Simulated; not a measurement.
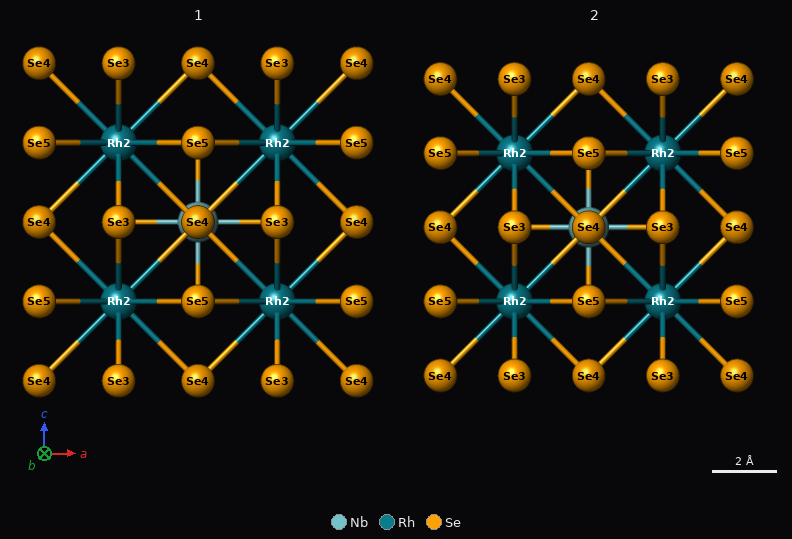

Two geometries of a crystal of NbRhSe3 (built on the cubic perovskite type) (coarse preliminary run), drawn at one scale. One is the start of a relaxation, the other its converged end. The picture is a ball-and-stick view of the cell of the calculation, seen along the b axis.

The calculation used DFT PBE, scalar-relativistic, plane waves, PAW. Settings: plane-wave cutoff 420 eV; k-point mesh 4 × 4 × 4; occupations gaussian; smearing width 0.1 eV; collinear spin; cell and atoms relaxed; force threshold 0.04 eV/Å; at most 70 steps.

Which geometry has the lower energy?

Structure 1 is the relaxed one. Case: cubic perovskite type (Pm-3m, No. 221). No atom moves by more than 0.005 Å relative to the cell. The volume changes by +22.8 %, with a = b = c 4.665 → 4.995 Å (+7.1 %). Among the contacts that change: Rh–Se 3.298 → 3.532 Å, Nb–Se 2.332 → 2.498 Å. The space group stays Pm-3m (No. 221). The energy falls by 1.393 eV per cell of the calculation in 3 accepted moves (4 points after the start). All forces vanish by symmetry, so only the cell relaxes. The pressure goes from 23.12 to −0.03 GPa. At 1 point the geometry stayed and the basis and grid were re-selected for the new cell (energy shift of 4.6 meV per cell of the calculation at most each time).

Time and hardware: the PBE cell relaxation behind this (5 atoms in its input) took 44 s on one thread of Arm Neoverse V1, with a peak memory of 0.47 GiB. Command: `dft run input.yaml --threads 1 --pin off --max-ram 2560MiB --backend cpu --events-out ev --progress --plain --runs-dir out`. The host was shared with other jobs. The program was a development build.
